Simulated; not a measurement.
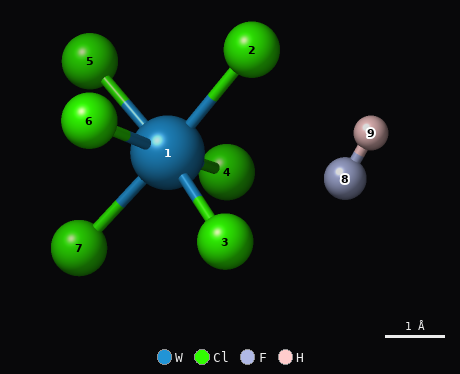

Starting structure of WHCl$_{6}$F. A ball-and-stick model, seen face on.

The run was meant to prepare an end point of a later path (reaction) calculation, from a guessed geometry; whether the relaxed structure still is that end point isn't judged here.

The calculation used RHF/def2-SVP.

Input
```yaml
crystal:
  periodic: [false, false, false]
  atoms:
    - { symbol: W, position_ang: [-0.063312, -0.075809, -0.098608] }
    - { symbol: Cl, position_ang: [-0.070989, -0.071121, 2.271071] }
    - { symbol: Cl, position_ang: [2.184344, -0.339606, -0.269884] }
    - { symbol: Cl, position_ang: [-0.345847, 2.175032, -0.255115] }
    - { symbol: Cl, position_ang: [-2.392459, -0.2219, -0.033355] }
    - { symbol: Cl, position_ang: [-0.195979, -2.402055, -0.026823] }
    - { symbol: Cl, position_ang: [-0.167787, -0.163464, -2.405761] }
    - { symbol: F, position_ang: [1.848612, 1.823577, 1.407101] }
    - { symbol: H, position_ang: [1.657817, 1.832246, 2.295274] }
basis:
  gaussian: { orbitals: def2-SVP }
hamiltonian:
  xc: hf
relax:
  f_tol: 0.03
  max_steps: 50
```

Run as
```bash
dft run input.yaml --threads 4 --pin off --max-ram 5120MiB --backend cpu --events-out ev --progress --plain --runs-dir out
```

> Where does the relaxation end?

F8 moves most after the best rigid fit: 1.14 Å. Largest moves by element: F 1.14 Å, Cl 0.41 Å, W 0.31 Å, H 0.27 Å. Among the contacts that change: W1–F8 3.087 → 4.503 Å, W1–Cl5 2.335 → 2.301 Å, W1–Cl2 2.370 → 2.339 Å, W1–Cl3 2.270 → 2.292 Å. Bond angles that change, for instance: Cl3–W1–Cl4 103.5° → 90.6°, Cl3–W1–Cl5 169.4° → 178.4°, Cl5–W1–Cl6 83.1° → 89.5°. The energy falls by 54.8 kJ/mol in 13 accepted moves (17 points after the start). Largest force component: 0.87 eV/Å at the start, 0.0049 eV/Å at the end. The line search rejected the trial steps at points 5, 10, 12, 15 of the run, counted from 0. The forces were under the threshold at step 11 (counted from 0), but the run went on from there.

Final geometry:

```xyz
9

W    -0.2402   -0.2428   -0.2905
Cl   -0.0595   -0.0445    2.0326
Cl    2.0461   -0.2459   -0.4453
Cl   -0.2708    2.0425   -0.4602
Cl   -2.5308   -0.2562   -0.0737
Cl   -0.2266   -2.5317   -0.0592
Cl   -0.4266   -0.4454   -2.5636
F     2.3788    2.4364    2.2067
H     1.7840    1.8446    2.5371
```

The end point in the same view:

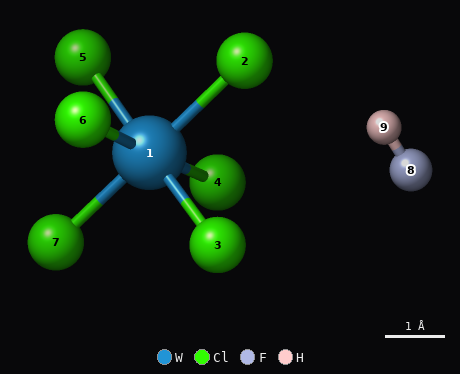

Limits of the set-up: the start holds two separate molecules, 2.6 Å apart at their closest, whose relative position is a soft coordinate and is computed without a dispersion correction; Hartree-Fock leaves out electron correlation.

The run behind this (9 atoms in its input) took 1.9 min of wall time on 4 threads of Arm Neoverse N1, with a peak memory of 0.61 GiB. The host was shared, and the program was a development build.
